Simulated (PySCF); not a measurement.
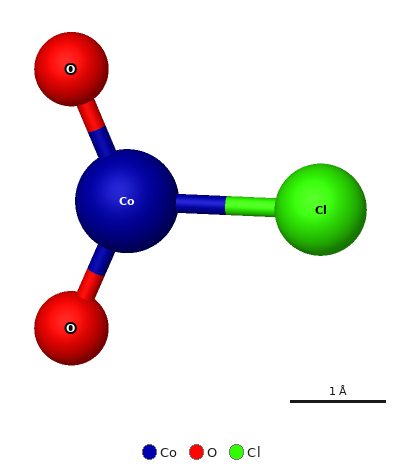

**Figure 1.** The structure (ball-and-stick view, seen at a tilt). Sticks mark near contacts. Bond lengths as drawn: Cl–Co 2.07 Å and Co–O 1.53 Å.

# Run report: CoO2Cl, frequency calculation

System: CoO2Cl.
Method: RKS-based PBE0, Co def2-TZVP, O def2-TZVP, Cl def2-TZVP; non-relativistic Hamiltonian; density fitting (PySCF 2.14.0).

The input:
```python
from pyscf import gto, scf, dft
mol = gto.M(atom='''
Co    -0.000000     0.000000    -0.423495
O      1.405213     0.000000    -1.019164
O     -1.405213     0.000000    -1.019164
Cl     0.000000     0.000000     1.647444''',
    basis={'Co': 'def2-TZVP', 'O': 'def2-TZVP', 'Cl': 'def2-TZVP'},
    charge=0, spin=0)
mf = dft.RKS(mol, xc='PBE0')
mf.grids.atom_grid = (75, 302)
aux = {'Co': 'def2-universal-JKFIT', 'O': 'def2-universal-JKFIT', 'Cl': 'def2-universal-JKFIT'}
mf = mf.density_fit(auxbasis=aux)
mf.conv_tol = 1e-09
mf.diis_space = 10
mf.max_cycle = 60
mf.verbose = 4
mf.kernel()
```

The script is an equivalent of the set-up of the self-consistent field. The run itself was carried out by a driver, which started from the orbitals of the step before it where there was one and computed the further properties.

Machine: 4 threads of Arm Neoverse V1, 24 GiB of memory available, shared host.

Launched with:
```bash
OMP_NUM_THREADS=4 python axn.py task.json out
```

Output:
```
init E= -1992.8519188907
  HOMO = -0.331960230864522  LUMO = -0.212669692466192  gap/eV = 3.24606
cycle= 1 E= -1992.85191889041  delta_E= 2.91e-10  |g|= 5.11e-05  |ddm|= 1.58e-05
  HOMO = -0.331964825835706  LUMO = -0.212676487348205  gap/eV = 3.24600
cycle= 2 E= -1992.85191887817  delta_E= 1.22e-08  |g|= 0.000335  |ddm|= 0.000101
  HOMO = -0.33196082127005  LUMO = -0.212669912807337  gap/eV = 3.24607
cycle= 3 E= -1992.8519188907  delta_E= -1.25e-08  |g|= 5.76e-06  |ddm|= 8.69e-05
  HOMO = -0.33196080231848  LUMO = -0.212670242438451  gap/eV = 3.24606
cycle= 4 E= -1992.8519188907  delta_E= 1.36e-12  |g|= 3.33e-06  |ddm|= 3.8e-06
  HOMO = -0.331960731803953  LUMO = -0.21267038351759  gap/eV = 3.24606
Extra cycle  E= -1992.85191889063  delta_E= 6.87e-11  |g|= 2.04e-05  |ddm|= 9.96e-06
converged SCF energy = -1992.85191889063
```

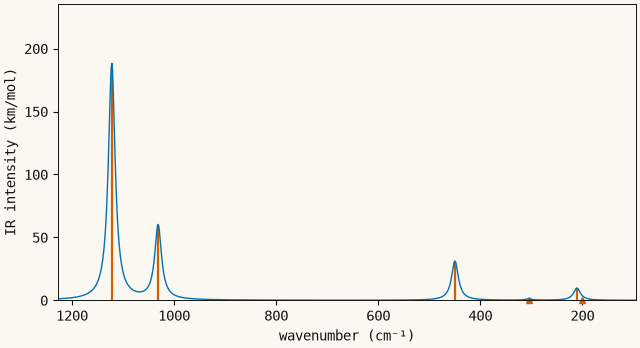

**Figure 2.** Harmonic infrared spectrum, unscaled: sticks (degenerate modes added up, dark ones marked on the axis) with a Lorentzian envelope of 16 cm⁻¹ full width, scaled to the tallest stick. 6 modes from 200 to 1122 cm⁻¹, none imaginary. The strongest line is at 1122 cm⁻¹ (188 km/mol). All modes, in cm⁻¹ (km/mol): 200 (0.2), 211 (9.7), 305 (0.9), 450 (31), 1031 (59), 1122 (188).

Results in brief:

```json
{"quantity": "outcome", "value": "converged"}
{"quantity": "total energy", "value": "−1992.851919 hartree"}
{"quantity": "HOMO", "value": "−9.03 eV"}
{"quantity": "LUMO", "value": "−5.79 eV"}
{"quantity": "zero-point energy", "value": "0.007563 hartree"}
{"quantity": "dipole moment", "value": "0.40 D"}
{"quantity": "wavenumbers, lowest and highest", "value": "200 and 1122 cm⁻¹"}
{"quantity": "wall time", "value": "49 s (CPU time 2.6 min)"}
{"quantity": "peak memory", "value": "1.5 GiB"}
```
